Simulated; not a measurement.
# Calculations on AlH$_{3}$

## 1. Relaxation

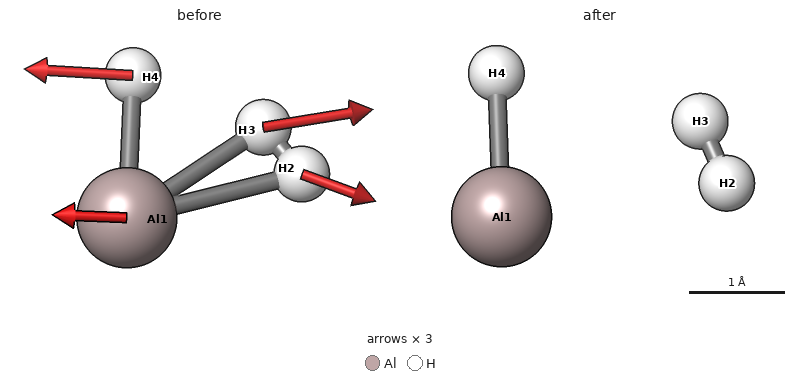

The structure of AlH₃ (started from a transition state, displaced along its imaginary mode) before (left) and after (right) a relaxation, at one scale. The red arrows give the displacements, 3 times their true length.

A ball-and-stick model, seen at a tilt.

Method: RKS PBE0-D4/def2-TZVP.

Input
```yaml
crystal:
  periodic: [false, false, false]
  atoms:
    - {symbol: Al, position_ang: [-1.104983, 0.240011, -0.374397]}
    - {symbol: H, position_ang: [0.779608, -0.137338, -0.674963]}
    - {symbol: H, position_ang: [0.651467, -0.133070, -0.024226]}
    - {symbol: H, position_ang: [-0.326093, 0.030496, 1.073686]}
basis:
  gaussian: {orbitals: def2-TZVP}
hamiltonian: {xc: pbe0, dispersion: d4}
relax: {f_tol: 0.005, max_steps: 200}
```

Run as
```bash
dft run in.yaml --threads 2 --pin off --events-out ev --progress --plain --max-ram 4352MiB
```

Summarise the run.

Answer. The atom that moves furthest after the best rigid fit is H3 (0.40 Å). By element the largest moves are H 0.40 Å, Al 0.27 Å. Some distances before and after: Al1–H3 1.829 → 2.427 Å, Al1–H2 1.945 → 2.436 Å, H2–H3 0.663 → 0.761 Å, Al1–H4 1.658 → 1.665 Å. Bonds break, among them: Al1–H3 (1.83 → 2.43 Å). After 9 geometry steps the energy has fallen by 0.580 eV. The largest force component goes from 5.7 to 0.00077 eV/Å.

## 2. Relaxation

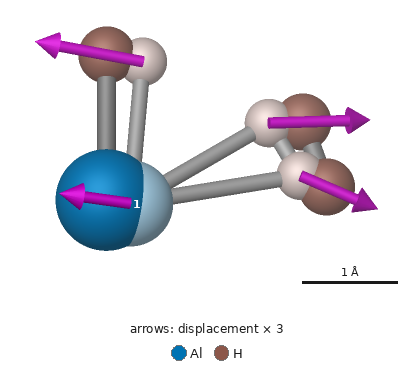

A relaxation of AlH$_{3}$ (started from a transition state, displaced along its imaginary mode). The starting structure is drawn faded, the final one solid; purple arrows show the displacements, 3 times their true length. The two geometries are superimposed by the best rigid fit.

Style: ball-and-stick. Shown at a tilt.

Level of theory: RKS PBE0-D4/def2-TZVP.

Input file:
```yaml
crystal:
  periodic: [false, false, false]
  atoms:
    - {symbol: Al, position_ang: [-1.002484, 0.227156, -0.616485]}
    - {symbol: H, position_ang: [0.580811, -0.087390, -0.939499]}
    - {symbol: H, position_ang: [0.431194, -0.106853, 0.533262]}
    - {symbol: H, position_ang: [-0.009521, -0.032813, 1.022822]}
basis:
  gaussian: {orbitals: def2-TZVP}
hamiltonian: {xc: pbe0, dispersion: d4}
relax: {f_tol: 0.005, max_steps: 200}
```

Run as
```bash
dft run in.yaml --threads 2 --pin off --events-out ev --progress --plain --max-ram 4352MiB
```

Q: Atoms of which element are displaced furthest, and by how much?

A: Hydrogen: up to 0.39 Å, against 0.26 Å for aluminium.

Q: Describe the change and its energy.

A: H2 moves most after the best rigid fit: 0.39 Å. Largest moves by element: H 0.39 Å, Al 0.26 Å. Some distances before and after: Al1–H3 1.868 → 2.427 Å, Al1–H4 1.934 → 2.438 Å, H3–H4 0.663 → 0.761 Å, Al1–H2 1.646 → 1.665 Å. Over 7 geometry steps the energy falls by 0.574 eV. Largest force component: 4.7 eV/Å at the start, 0.0022 eV/Å at the end.

## 3. Path

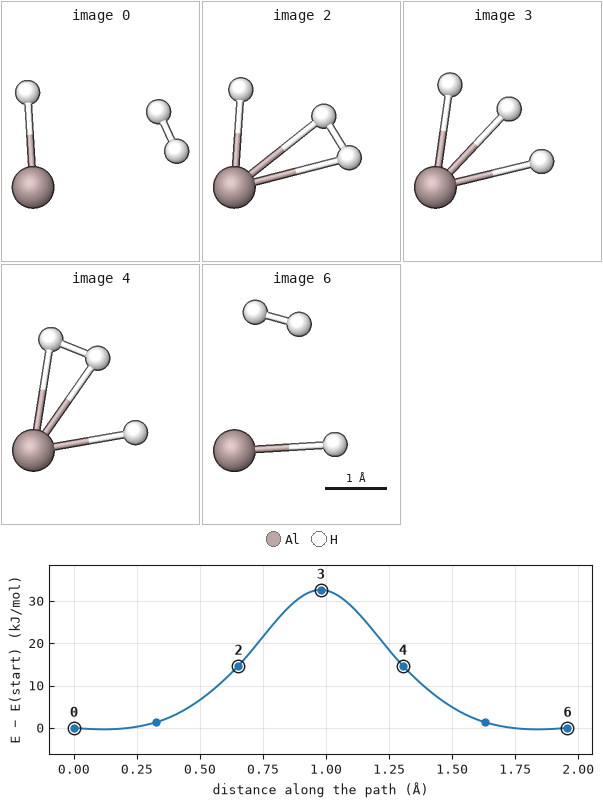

A nudged-elastic-band calculation for AlH₃, made up of AlH and H₂. Images are numbered from 0 (start) to 6 (end). A ball-and-stick model, seen at a tilt.

Theory: RKS PBE0-D4/def2-SVP.

The input:
```yaml
crystal:
  periodic: [false, false, false]
  atoms:
    - {symbol: Al, position_ang: [-1.060078, 0.247696, -0.871498]}
    - {symbol: H, position_ang: [0.512283, -0.060226, -1.323942]}
    - {symbol: H, position_ang: [0.577644, -0.148578, 0.875521]}
    - {symbol: H, position_ang: [-0.029849, -0.038792, 1.320019]}
basis:
  gaussian: {orbitals: def2-SVP}
hamiltonian: {xc: pbe0, dispersion: d4}
neb:
  images: 5
  climbing: true
  max_iterations: 40
  initial_path: idpp
  final_atoms:
    - {symbol: Al, position_ang: [-1.340815, 0.284362, -0.252947]}
    - {symbol: H, position_ang: [0.969508, -0.169386, -0.879557]}
    - {symbol: H, position_ang: [1.032314, -0.208086, -0.122330]}
    - {symbol: H, position_ang: [-0.661007, 0.093209, 1.254934]}
```

Command:
```bash
dft run in.yaml --threads 2 --pin off --events-out ev --progress --plain --max-ram 4352MiB
```

Q: Read off the barrier and say what moves.

A: Breaking: Al–H (1.66 → 2.44 Å), H–H (0.76 → 2.20 Å). Forming: Al–H (2.44 → 1.67 Å), H–H (2.20 → 0.76 Å). The two ends have the same energy, and the highest point, image 3, lies 32.6 kJ/mol above the start. The band converged in 6 iterations. The largest component of the band force went from 2.3 to 0.022 eV/Å. The climbing image converged on the top of the path. Its curvatures weren't checked. The largest force component is 0.35 eV/Å at the start and 0.43 eV/Å at the end; unless such forces sit on atoms held in place, that end is no minimum, and the barrier measured from it can be far off.

Limits of the set-up: the start holds two separate molecules, 2.2 Å apart at their closest, whose relative position is a soft coordinate.

The run took 11 s on 2 threads of Arm Neoverse V2 (shared host).
